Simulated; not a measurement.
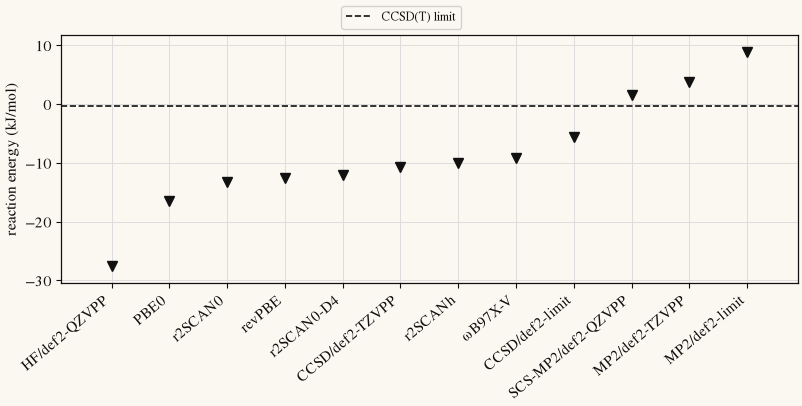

Electronic reaction energy of CH₅BrInN ([CH3][In]([NH2])[Br]) + H₂ ([H][H]) → CH₄BrIn ([CH3][InH][Br]) + NH₃ (N) (SMILES in brackets) at several levels (functionals in def2-TZVPP unless a basis is named), isolated molecules at PBE0-D4 triple-zeta geometries, minima by their frequencies, no zero-point or thermal terms. The line is frozen-core CCSD(T) at the basis limit (MP2 extrapolated from triple and quadruple zeta, plus CCSD(T) less MP2 in a smaller set). No dispersion term is added to PBE0, r2SCAN0, revPBE and r2SCANh. The distance of CCSD/def2-TZVPP, SCS-MP2/def2-QZVPP and MP2/def2-TZVPP to the limit includes basis error. Core potentials past Kr. The limit lies 5.1 kJ/mol from CCSD(T)/def2-TZVPP, so the line itself is uncertain by a part of that.

**What do zero-point energy and temperature add?**

Zero-point change 13.9 kJ/mol; at 298.15 K and 1 bar the CCSD(T) limit plus thermal terms gives an enthalpy of reaction of 10.1 and a free energy of 2.8 kJ/mol (harmonic PBE0-D4 modes, ideal gas).

**Give the values.**

| level | kJ/mol | less CCSD(T) limit |
| --- | --- | --- |
| HF/def2-QZVPP | −27.6 | −27.3 |
| PBE0 | −16.5 | −16.3 |
| r2SCAN0 | −13.3 | −13.1 |
| revPBE | −12.6 | −12.3 |
| r2SCAN0-D4 | −12.0 | −11.7 |
| CCSD/def2-TZVPP | −10.7 | −10.4 |
| r2SCANh | −10.0 | −9.8 |
| ωB97X-V | −9.1 | −8.8 |
| CCSD/def2-limit | −5.6 | −5.3 |
| SCS-MP2/def2-QZVPP | 1.5 | 1.8 |
| MP2/def2-TZVPP | 3.8 | 4.0 |
| MP2/def2-limit | 8.8 | 9.1 |
| CCSD(T) limit | −0.2 | 0.0 |

Known limits of this run: no scalar relativity up to krypton; outer-core shells are correlated without core-valence functions, which makes the correlated values less sure; spin-orbit coupling is left out, and with In it can shift these values.
